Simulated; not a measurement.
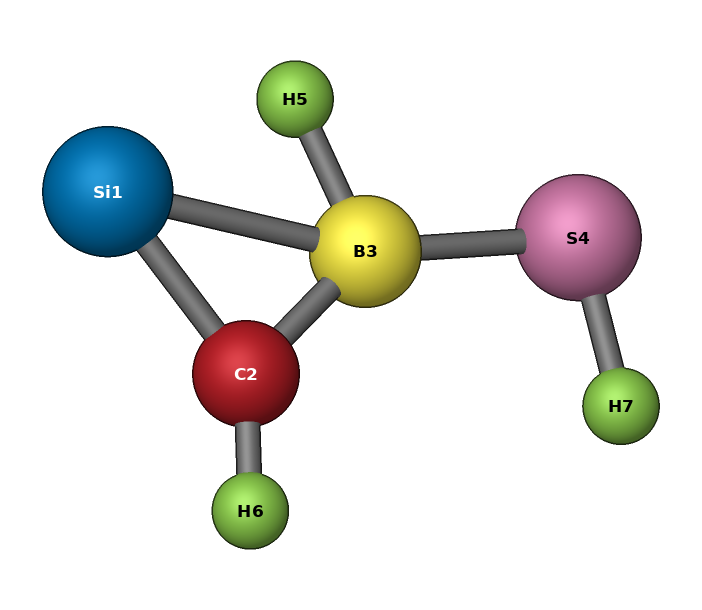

The questions are on Mulliken charges. The geometry was computed by an optimisation with PBE-D4/def2-SVP. No frequency run is at hand to confirm it as a minimum. Method: RKS PBE-D4/def2-SVP.

Question: Which atom carries the highest charge (most positive or least negative)?

Answer: Si1 (0.14 e).

Question: And the lowest?

Answer: B3 (−0.14 e).

List the Mulliken charges.

```tsv
atom	value (e)
Si1	0.14
C2	−0.09
B3	−0.14
S4	−0.04
H5	0.01
H6	0.04
H7	0.09
```

Mulliken values depend strongly on the basis set and can even reverse the polarity of a bond.

Cost: the run behind this (7 atoms in its input) needed 21 s of wall time on 2 threads of Intel Xeon 6975P-C. The host was shared, and the program was a development build.
